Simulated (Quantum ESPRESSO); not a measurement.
# Energy and gap at +3 % biaxial strain: honeycomb BP, 1 layer

How the rows were computed: Quantum ESPRESSO 7.5 driven by ASE, PBE, GBRV ultrasoft, ESM (bc1); atomic heights clamped; cell area 8.946 Å² at zero strain.

```tsv
strain (%)	energy (meV a cell)	gap on the mesh (eV)
−3	97.30	0.797
−1.5	22.54	0.854
0	0.00	0.904
+1.5	23.69	0.947
```

To predict: What are energy and gap at +3 %, and how stiff is the sheet?

**Worked estimate.** About zero, E'' = (22.54 + 23.69 − 2 × 0.00)/1.5² = 20.55 meV per %² and E' = (23.69 − 22.54)/3 = 0.38 meV per %. With E = A K ε², where K = (C11 + C22)/2 + C12 (C11 + C12 for a hexagonal sheet), K = 20.55 × 10/(2 × 8.946) × 16.02 = 184 N/m. The parabola gives E(+3 %) = 0.00 + 3 × (0.38) + 4.5 × 20.55 = 93.6 meV. Continuing the last slope, the gap is 2 × 0.947 − 0.904 = 0.990 eV.

**The withheld run.** E = 88.3 meV and the gap 0.985 eV. The parabola misses by +5.3 meV, too high, since bonds soften under tension. The gap's line misses by +0.005 eV.

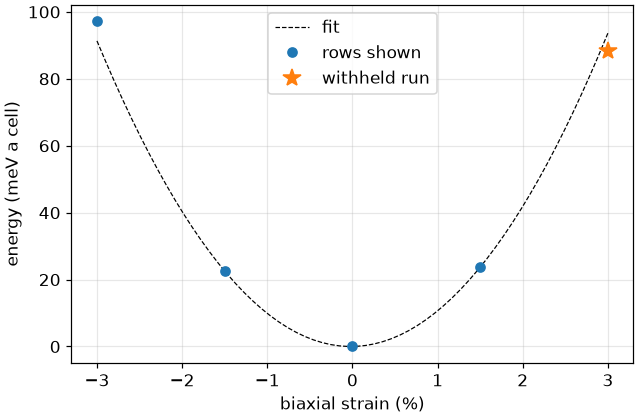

The rows shown, the fit and the withheld run.

Caveats: Clamped heights stiffen sheets with several planes. Semilocal gap, no spin-orbit coupling.

The run (Quantum ESPRESSO, whole script of 5 runs, PBE, BP, k-mesh 12×12×1, cutoff 40 Ry) took 80 s on 2 MPI ranks of Arm Neoverse V1, shared host.

[Logs are printed without paths, hosts, clocks, repeated set-up lines and the standing remarks that a program may print on its own settings, such as how far it seeks lower states.]
